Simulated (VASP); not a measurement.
# Which band structure is which?

InS and InSe in single layers of one structure, both from a PBE calculation with spin–orbit coupling by VASP. They differ in one element alone, S and Se, which stand in one column of the periodic table. Each panel has its zero at its own valence-band top.

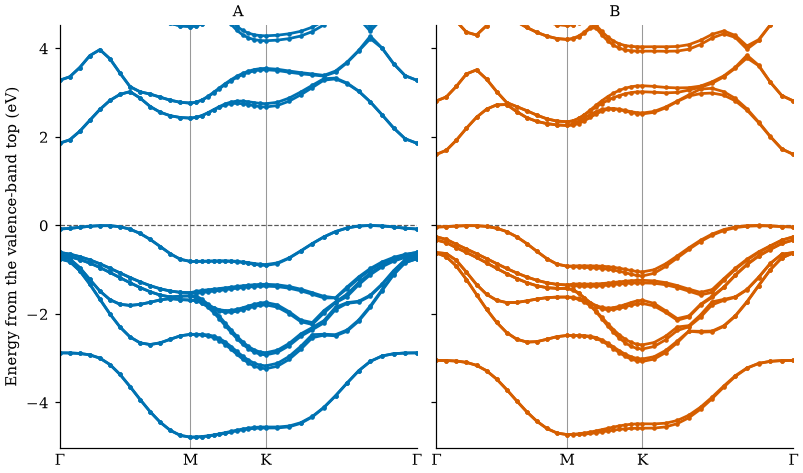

**Which panel shows which compound? The gap falls down the column in these runs.**

A is InS and B is InSe.

| compound | a (Å) | gap on the path (eV) | kind | valence top | conduction bottom |
| --- | --- | --- | --- | --- | --- |
| InS | 3.89 | 1.86 | indirect | between Γ and K (about 31 % of the way from Γ) | Γ |
| InSe | 4.04 | 1.60 | indirect | between Γ and K (about 23 % of the way from Γ) | Γ |

Both gaps are indirect on this path. Spin–orbit coupling is included.

Measured cost of the runs behind these results (VASP, SCF and bands, PBE+D3(BJ), spin-orbit, 4 atoms, k-mesh 9×9×1, cutoff 350 eV), all on 4 MPI ranks of Intel Xeon 6975P-C (Granite Rapids), shared host:

| formula | wall time |
| --- | --- |
| InS | 1.7 min |
| InSe | 50 s |
